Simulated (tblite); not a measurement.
## Run report: C2H13B5, saddle-point search

C2H13B5 (nido-B5H9 (Et for H, site b on B)), computed with GFN2-xTB saddle search (eigenvector following) and harmonic vibrations, gas phase (tblite 0.8.0).

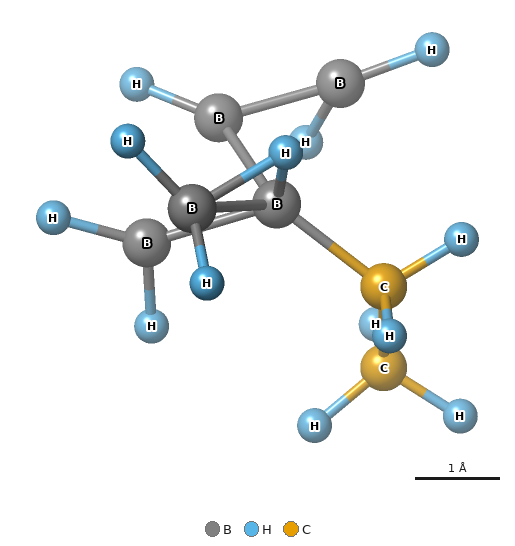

Figure 1. The structure as given in the input (ball-and-stick view, seen at a tilt).

**The input**
```
{"job": {"xc": "GFN2-xTB", "basis": "xTB", "kind": "saddle"}, "charge": 0, "multiplicity": 1}
B     -1.277674     1.693660    -0.104239
B      0.226834     1.782220     0.110805
B      0.057012     0.098070    -0.565598
B      1.279916    -0.272288    -1.730482
B      1.577435     0.406371     0.132151
H     -0.866542     1.661440     1.081580
H      0.978232     2.633842     0.356191
C     -0.939297    -1.067243    -0.007249
C     -0.895822    -1.347422     1.497057
H     -0.696117    -2.002159    -0.521195
H     -1.980674    -0.859427    -0.272136
H     -1.628713    -2.105037     1.772866
H      0.085982    -1.710751     1.788346
H     -1.106648    -0.449720     2.075530
H      1.467160    -1.415369    -1.945206
H      1.667802    -0.166576     1.161110
H     -2.418501     1.667562    -0.391352
H      2.601714     0.914073    -0.152066
H      1.872652     0.478911    -2.414485
H     -0.004749     0.059842    -1.871627
```

The first line tells a small driver script what to run in tblite; the rest is the geometry in Å.

Hardware: 1 CPU thread, shared host.

Command:
```bash
OMP_NUM_THREADS=1 python <driver script> task.json out
```

**The program's output**
```
step      E/eV     max force
  0    -461.54240   0.4391
  1    -461.57848   0.3849
  2    -461.58428   0.3094
  3    -461.57292   0.2512
  4    -461.56096   0.2220
  5    -461.54724   0.1931
  6    -461.53334   0.1521
  7    -461.51469   0.2901
  8    -461.54085   0.1267
  9    -461.54435   0.1588
 10    -461.54790   0.1596
 11    -461.54124   0.1234
 12    -461.52936   0.1982
 13    -461.54117   0.1265
 14    -461.55151   0.2385
 15    -461.54737   0.1231
 16    -461.55872   0.1511
 17    -461.57458   0.1998
 18    -461.59451   0.2458
 19    -461.61747   0.2728
 20    -461.64081   0.2905
 21    -461.66425   0.2780
 22    -461.69729   0.2407
 23    -461.73468   0.2570
 24    -461.77476   0.1801
 25    -461.80656   0.2014
 26    -461.84135   0.1192
 27    -461.87120   0.1497
 28    -461.89181   0.1225
 29    -461.89980   0.2336
 30    -461.90013   0.1190
 31    -461.90606   0.0631
 32    -461.90719   0.0686
 33    -461.90638   0.1044
 34    -461.90754   0.0515
 35    -461.90257   0.3761
 36    -461.90868   0.0200
 37    -461.90960   0.0410
 38    -461.91033   0.0334
 39    -461.91073   0.0812
 40    -461.91071   0.0193
 41    -461.91103   0.0168
 42    -461.91109   0.0355
 43    -461.91118   0.0064
 44    -461.91119   0.0010
lowest wavenumbers (cm-1): -86.3 56.1 134.8 148.0 191.6 196.6
```

**Trajectory as extended XYZ (Å, eV, eV/Å), 11 of the 12 frames kept, from step=0 to step=44**
```
20
Properties=species:S:1:pos:R:3:forces:R:3 step=0 energy=-461.54240
B    -1.2777    1.6937   -0.1042    0.0090   0.0210  -0.0040
B     0.2268    1.7822    0.1108   -0.0890   0.0140  -0.3590
B     0.0570    0.0981   -0.5656    0.0150   0.0160   0.0000
B     1.2799   -0.2723   -1.7305   -0.0090   0.0000  -0.0110
B     1.5774    0.4064    0.1322   -0.0080  -0.0070  -0.0080
H    -0.8665    1.6614    1.0816   -0.3330  -0.0360   0.2840
H     0.9782    2.6338    0.3562    0.0120  -0.0030  -0.0150
C    -0.9393   -1.0672   -0.0072    0.0060  -0.0060  -0.0060
C    -0.8958   -1.3474    1.4971    0.0040  -0.0060   0.0050
H    -0.6961   -2.0022   -0.5212    0.0170  -0.0190   0.0040
H    -1.9807   -0.8594   -0.2721   -0.0050   0.0040   0.0040
H    -1.6287   -2.1050    1.7729   -0.0110  -0.0020  -0.0080
H     0.0860   -1.7108    1.7883    0.0140  -0.0140   0.0050
H    -1.1066   -0.4497    2.0755   -0.0250  -0.0030   0.0070
H     1.4672   -1.4154   -1.9452    0.0020   0.0120   0.0030
H     1.6678   -0.1666    1.1611    0.0080   0.0230   0.0060
H    -2.4185    1.6676   -0.3914    0.4170   0.0170   0.0880
H     2.6017    0.9141   -0.1521   -0.0210  -0.0080   0.0090
H     1.8727    0.4789   -2.4145   -0.0040  -0.0180  -0.0060
H    -0.0047    0.0598   -1.8716    0.0010   0.0150   0.0020
20
Properties=species:S:1:pos:R:3:forces:R:3 step=4 energy=-461.56096
B    -1.1895    1.6050    0.0564    0.1020   0.0590   0.1140
B     0.3259    1.8182   -0.0052   -0.1070   0.0700  -0.0760
B     0.0241    0.1135   -0.5727    0.0350  -0.0270   0.0150
B     1.2742   -0.2258   -1.7150    0.0130  -0.0250  -0.0170
B     1.5500    0.4252    0.1382    0.0210  -0.0180  -0.0090
H    -0.7080    1.7702    1.1941   -0.2220   0.0010   0.0010
H     1.0391    2.7415   -0.0016   -0.1140  -0.1430   0.0200
C    -0.9352   -1.0992   -0.0329    0.0000  -0.0140   0.0060
C    -0.9863   -1.3497    1.4774    0.0150   0.0080   0.0090
H    -0.5805   -2.0226   -0.5048   -0.0140   0.0230   0.0330
H    -1.9670   -0.9780   -0.3815    0.0620   0.0190   0.0120
H    -1.6808   -2.1581    1.7076    0.0200   0.0070  -0.0040
H    -0.0041   -1.6358    1.8499   -0.0530   0.0190  -0.0030
H    -1.3123   -0.4635    2.0210    0.0030  -0.0470  -0.0350
H     1.4969   -1.3602   -1.9364   -0.0100  -0.0090  -0.0340
H     1.5598   -0.1279    1.1855    0.0370   0.0130  -0.0250
H    -2.3430    1.4998   -0.0971    0.1890   0.0720   0.0030
H     2.6264    0.8313   -0.1124    0.0110   0.0080  -0.0120
H     1.8400    0.5514   -2.3937    0.0040  -0.0220  -0.0110
H    -0.0299    0.0647   -1.8769    0.0080   0.0060   0.0120
20
Properties=species:S:1:pos:R:3:forces:R:3 step=8 energy=-461.54085
B    -1.1659    1.5553    0.0788    0.0350   0.0300   0.0050
B     0.3326    1.8209    0.0392   -0.0380  -0.0110  -0.0570
B     0.0143    0.1263   -0.5690    0.0120  -0.0150  -0.0010
B     1.2593   -0.2076   -1.7279    0.0040  -0.0090  -0.0100
B     1.5605    0.4173    0.1300    0.0090  -0.0060   0.0020
H    -0.5636    1.7821    1.1752   -0.0870  -0.0040   0.0920
H     1.0309    2.7432   -0.0533   -0.0110  -0.0240   0.0150
C    -0.9139   -1.1182   -0.0385   -0.0040  -0.0130   0.0050
C    -1.0498   -1.3223    1.4730    0.0110   0.0100   0.0250
H    -0.4902   -2.0384   -0.4546   -0.0110   0.0210   0.0200
H    -1.9254   -1.0519   -0.4541    0.0350   0.0040   0.0120
H    -1.6770   -2.1892    1.6846    0.0240   0.0220   0.0020
H    -0.0747   -1.4967    1.9257   -0.0600   0.0200  -0.0140
H    -1.5013   -0.4566    1.9575    0.0150  -0.0540  -0.0330
H     1.4800   -1.3407   -1.9599   -0.0050  -0.0050  -0.0120
H     1.5958   -0.1697    1.1585    0.0140   0.0090  -0.0160
H    -2.3237    1.4570    0.0469    0.0440   0.0260  -0.0180
H     2.6301    0.8360   -0.1301    0.0080   0.0030  -0.0110
H     1.8220    0.5717   -2.4062    0.0000  -0.0070  -0.0080
H    -0.0400    0.0813   -1.8761    0.0030   0.0010   0.0020
20
Properties=species:S:1:pos:R:3:forces:R:3 step=12 energy=-461.52936
B    -1.1410    1.5153    0.0756   -0.0480   0.0260  -0.0300
B     0.3510    1.8211    0.0741    0.0410   0.0150  -0.0990
B    -0.0036    0.1390   -0.5696    0.0110  -0.0290  -0.0080
B     1.2443   -0.1873   -1.7331    0.0020  -0.0040  -0.0060
B     1.5586    0.4142    0.1306    0.0140  -0.0040   0.0050
H    -0.4709    1.7847    1.1561   -0.0850   0.0010   0.1790
H     1.0316    2.7484   -0.0851   -0.0150  -0.0320   0.0050
C    -0.9040   -1.1305   -0.0380    0.0000  -0.0220  -0.0020
C    -1.0850   -1.3071    1.4720    0.0070   0.0110   0.0230
H    -0.4349   -2.0433   -0.4194   -0.0130   0.0210   0.0150
H    -1.9024   -1.1056   -0.4883    0.0300   0.0030   0.0120
H    -1.6632   -2.2079    1.6814    0.0190   0.0200   0.0040
H    -0.1205   -1.4070    1.9672   -0.0490   0.0160  -0.0190
H    -1.6109   -0.4624    1.9163    0.0160  -0.0420  -0.0240
H     1.4744   -1.3176   -1.9698   -0.0030  -0.0050  -0.0080
H     1.6035   -0.2032    1.1413    0.0030   0.0100  -0.0170
H    -2.3013    1.4358    0.1115    0.0620   0.0180  -0.0180
H     2.6305    0.8245   -0.1360    0.0060  -0.0010  -0.0070
H     1.7991    0.5993   -2.4092    0.0020  -0.0010  -0.0070
H    -0.0553    0.0895   -1.8775    0.0010   0.0010   0.0010
20
Properties=species:S:1:pos:R:3:forces:R:3 step=16 energy=-461.55872
B    -1.1637    1.5842    0.1259   -0.0310   0.0440   0.0490
B     0.3372    1.8153   -0.0023    0.0180   0.0020  -0.0610
B     0.0319    0.1154   -0.5652    0.0270  -0.0260   0.0030
B     1.2652   -0.2200   -1.7301    0.0080  -0.0120  -0.0120
B     1.5724    0.4192    0.1192    0.0190  -0.0070  -0.0160
H    -0.6236    1.7909    1.2260   -0.1250  -0.0120   0.0840
H     1.0337    2.7413   -0.0665   -0.0020  -0.0320   0.0300
C    -0.9088   -1.1167   -0.0389    0.0080  -0.0040   0.0040
C    -1.0539   -1.3279    1.4701    0.0030   0.0050   0.0070
H    -0.4907   -2.0382   -0.4564   -0.0060  -0.0020   0.0090
H    -1.9173   -1.0416   -0.4587    0.0170   0.0120   0.0040
H    -1.6670   -2.2059    1.6737    0.0080   0.0040   0.0030
H    -0.0815   -1.4860    1.9307   -0.0100   0.0110   0.0040
H    -1.5251   -0.4731    1.9512    0.0000  -0.0070  -0.0080
H     1.4715   -1.3552   -1.9636   -0.0030  -0.0100  -0.0240
H     1.6040   -0.1514    1.1570    0.0150   0.0140  -0.0090
H    -2.3180    1.4714    0.0518    0.0310   0.0290  -0.0410
H     2.6402    0.8421   -0.1393    0.0150   0.0010  -0.0160
H     1.8296    0.5535   -2.4133    0.0020  -0.0080  -0.0140
H    -0.0359    0.0826   -1.8715    0.0040  -0.0010   0.0050
20
Properties=species:S:1:pos:R:3:forces:R:3 step=24 energy=-461.77476
B    -1.2300    1.8011    0.3484    0.0030   0.0280   0.1050
B     0.2584    1.7791   -0.1458   -0.1050   0.0030   0.0740
B     0.1398    0.0306   -0.5522    0.0000   0.0160  -0.0370
B     1.3380   -0.3078   -1.7357    0.0040  -0.0350  -0.0350
B     1.6310    0.4122    0.0905    0.0700  -0.0560   0.0260
H    -1.0781    1.8857    1.5244   -0.1750  -0.0110  -0.0410
H     1.0297    2.6528   -0.2269   -0.0530  -0.0810   0.0400
C    -0.8972   -1.1105   -0.0494   -0.0100  -0.0510  -0.0230
C    -0.9984   -1.3907    1.4521    0.0040   0.0090  -0.0050
H    -0.6090   -2.0512   -0.5349   -0.0170   0.0450   0.0360
H    -1.9107   -0.8984   -0.4126    0.0830  -0.0010   0.0260
H    -1.6408   -2.2522    1.6360    0.0030   0.0250   0.0100
H    -0.0178   -1.6090    1.8683    0.0020   0.0030   0.0030
H    -1.4165   -0.5393    1.9843    0.0290   0.0040  -0.0120
H     1.4845   -1.4474   -1.9912    0.0000  -0.0100  -0.0240
H     1.6155   -0.0092    1.1994    0.0430   0.0180  -0.0460
H    -2.3310    1.6668   -0.0240    0.0730   0.1130  -0.0450
H     2.6846    0.8708   -0.1538    0.0100   0.0090  -0.0340
H     1.9160    0.4477   -2.4274    0.0080  -0.0240  -0.0200
H     0.0320    0.0691   -1.8495    0.0280  -0.0020   0.0030
20
Properties=species:S:1:pos:R:3:forces:R:3 step=28 energy=-461.89181
B    -1.3744    1.9170    0.5813    0.0410  -0.0420  -0.0430
B     0.0499    1.6768   -0.1075   -0.0910   0.0410   0.0710
B     0.2194   -0.0038   -0.5768   -0.0300   0.0340  -0.0050
B     1.4315   -0.3864   -1.7649   -0.0160  -0.0030  -0.0230
B     1.7355    0.3099    0.0570    0.0760   0.0140  -0.0030
H    -1.3536    2.0009    1.7565   -0.0350   0.0250  -0.0190
H     0.8192    2.5320   -0.3466   -0.0800  -0.0370   0.0370
C    -0.8366   -1.1344   -0.0980   -0.0360  -0.0610   0.0510
C    -0.9780   -1.3552    1.4124   -0.0110   0.0040  -0.0470
H    -0.5761   -2.0988   -0.5491   -0.0130   0.0420   0.0300
H    -1.8327   -0.8863   -0.4861    0.0460  -0.0320   0.0230
H    -1.7134   -2.1322    1.6267    0.0230   0.0350  -0.0240
H    -0.0290   -1.6664    1.8429    0.0020   0.0220   0.0030
H    -1.2990   -0.4399    1.9075    0.0350  -0.0380  -0.0340
H     1.5416   -1.5322   -2.0139    0.0060   0.0000   0.0020
H     1.7452   -0.0789    1.1715    0.0240  -0.0140  -0.0190
H    -2.4503    1.9565    0.1104    0.0900   0.0660  -0.0090
H     2.7059    0.9282   -0.1872   -0.0440  -0.0400   0.0150
H     2.0413    0.3364   -2.4649    0.0030  -0.0050  -0.0040
H     0.1536    0.0567   -1.8713    0.0130  -0.0110  -0.0010
20
Properties=species:S:1:pos:R:3:forces:R:3 step=32 energy=-461.90719
B    -1.3958    1.9536    0.6850    0.0250  -0.0090  -0.0160
B    -0.0209    1.6236   -0.0723   -0.0090   0.0360   0.0150
B     0.2333   -0.0225   -0.5828   -0.0120   0.0060   0.0010
B     1.4470   -0.3785   -1.7950   -0.0070   0.0020  -0.0070
B     1.7735    0.2422    0.0370    0.0140   0.0090   0.0090
H    -1.3889    2.1146    1.8513    0.0000  -0.0060  -0.0240
H     0.6984    2.4959   -0.3966   -0.0320  -0.0290   0.0290
C    -0.7926   -1.1846   -0.1128   -0.0250  -0.0310   0.0150
C    -1.0042   -1.3189    1.3976    0.0250   0.0260  -0.0080
H    -0.4658   -2.1583   -0.4952   -0.0200   0.0540   0.0320
H    -1.7769   -1.0048   -0.5651    0.0560  -0.0220   0.0330
H    -1.7310   -2.0987    1.6226    0.0000   0.0000   0.0060
H    -0.0703   -1.5737    1.8973   -0.0530   0.0240  -0.0340
H    -1.3704   -0.3798    1.8136    0.0220  -0.0560  -0.0290
H     1.5752   -1.5191   -2.0606   -0.0010   0.0040   0.0000
H     1.8071   -0.2047    1.1279    0.0060   0.0010  -0.0150
H    -2.4519    2.0890    0.1894    0.0250   0.0070  -0.0060
H     2.7111    0.9153   -0.1785   -0.0100  -0.0140   0.0030
H     2.0493    0.3617   -2.4837   -0.0040   0.0010   0.0000
H     0.1739    0.0478   -1.8792    0.0000  -0.0020  -0.0010
20
Properties=species:S:1:pos:R:3:forces:R:3 step=36 energy=-461.90868
B    -1.3659    1.9182    0.7639    0.0020  -0.0020   0.0000
B    -0.0327    1.6040   -0.0690    0.0020   0.0030   0.0020
B     0.2480   -0.0336   -0.5906    0.0000   0.0010   0.0000
B     1.4532   -0.3714   -1.8176   -0.0010   0.0000  -0.0010
B     1.7894    0.2244    0.0278    0.0010   0.0000   0.0000
H    -1.3042    2.1210    1.9212    0.0000  -0.0010  -0.0020
H     0.6362    2.4875   -0.4586   -0.0020  -0.0030   0.0030
C    -0.7649   -1.2074   -0.1202   -0.0040  -0.0050   0.0040
C    -1.0640   -1.2633    1.3781    0.0030   0.0050   0.0030
H    -0.3815   -2.1858   -0.4249   -0.0020   0.0080   0.0070
H    -1.7243   -1.0931   -0.6380    0.0080  -0.0050   0.0030
H    -1.7640   -2.0655    1.6109    0.0040   0.0060   0.0000
H    -0.1525   -1.4332    1.9475   -0.0170   0.0080  -0.0070
H    -1.5015   -0.3208    1.7078    0.0040  -0.0160  -0.0090
H     1.5877   -1.5078   -2.0970   -0.0010   0.0010  -0.0010
H     1.8376   -0.2535    1.1041    0.0010  -0.0010  -0.0020
H    -2.4446    2.0315    0.3132    0.0040  -0.0010   0.0010
H     2.7118    0.9201   -0.1763    0.0000  -0.0010  -0.0010
H     2.0538    0.3808   -2.4942   -0.0010   0.0010  -0.0010
H     0.1827    0.0478   -1.8880    0.0000   0.0000   0.0000
20
Properties=species:S:1:pos:R:3:forces:R:3 step=40 energy=-461.91071
B    -1.3549    1.8910    0.7906    0.0010   0.0000   0.0010
B    -0.0191    1.5872   -0.0434   -0.0010  -0.0010   0.0010
B     0.2569   -0.0420   -0.5890   -0.0010   0.0000   0.0000
B     1.4419   -0.3583   -1.8401    0.0000   0.0000   0.0000
B     1.8072    0.2124    0.0079    0.0000   0.0000   0.0000
H    -1.2922    2.0915    1.9481    0.0010   0.0000   0.0010
H     0.6512    2.4777   -0.4130    0.0010   0.0020  -0.0010
C    -0.7387   -1.2285   -0.1120    0.0000   0.0000  -0.0010
C    -1.1070   -1.2229    1.3711    0.0000  -0.0070  -0.0090
H    -0.3083   -2.2053   -0.3499    0.0020  -0.0020   0.0010
H    -1.6752   -1.1744   -0.6782   -0.0020  -0.0010  -0.0040
H    -1.7813   -2.0430    1.6154   -0.0050  -0.0070  -0.0010
H    -0.2183   -1.3181    1.9899    0.0150   0.0020   0.0120
H    -1.6009   -0.2862    1.6280   -0.0100   0.0140   0.0000
H     1.5748   -1.4899   -2.1391    0.0000   0.0000  -0.0010
H     1.8727   -0.2824    1.0759    0.0000   0.0000   0.0000
H    -2.4315    2.0151    0.3379   -0.0010   0.0010   0.0010
H     2.7260    0.9114   -0.2009    0.0000   0.0000   0.0000
H     2.0274    0.4062   -2.5161    0.0000   0.0000  -0.0010
H     0.1691    0.0583   -1.8831    0.0000   0.0000   0.0000
20
Properties=species:S:1:pos:R:3:forces:R:3 step=44 energy=-461.91119
B    -1.3473    1.8773    0.8078    0.0000   0.0000   0.0000
B    -0.0113    1.5767   -0.0280    0.0000   0.0000   0.0000
B     0.2612   -0.0471   -0.5886    0.0000   0.0000   0.0000
B     1.4342   -0.3512   -1.8534    0.0000   0.0000   0.0000
B     1.8168    0.2067   -0.0051    0.0000   0.0000   0.0000
H    -1.2801    2.0705    1.9664    0.0000   0.0000   0.0000
H     0.6619    2.4712   -0.3828    0.0000   0.0000   0.0000
C    -0.7214   -1.2430   -0.1063    0.0000   0.0000   0.0000
C    -1.1345   -1.1998    1.3641    0.0000   0.0000   0.0010
H    -0.2601   -2.2155   -0.2997    0.0000   0.0000   0.0000
H    -1.6411   -1.2309   -0.7018    0.0000   0.0000   0.0000
H    -1.7887   -2.0336    1.6177    0.0000   0.0000   0.0000
H    -0.2621   -1.2415    2.0125   -0.0010   0.0000   0.0000
H    -1.6673   -0.2712    1.5722    0.0000  -0.0010   0.0000
H     1.5662   -1.4801   -2.1627    0.0000   0.0000   0.0000
H     1.8923   -0.2966    1.0585    0.0000   0.0000   0.0000
H    -2.4227    2.0175    0.3568    0.0000   0.0000   0.0000
H     2.7336    0.9071   -0.2174    0.0000   0.0000   0.0000
H     2.0104    0.4199   -2.5299    0.0000   0.0000   0.0000
H     0.1598    0.0635   -1.8804    0.0000   0.0000   0.0000
```

**Results in brief**

- outcome: converged
- total energy: −461.9112 eV
- point group: C1
- wall time: 19 s
- peak memory: 0.19 GiB

Hardware used: one thread of Arm Neoverse N1. The machine was shared with other jobs.
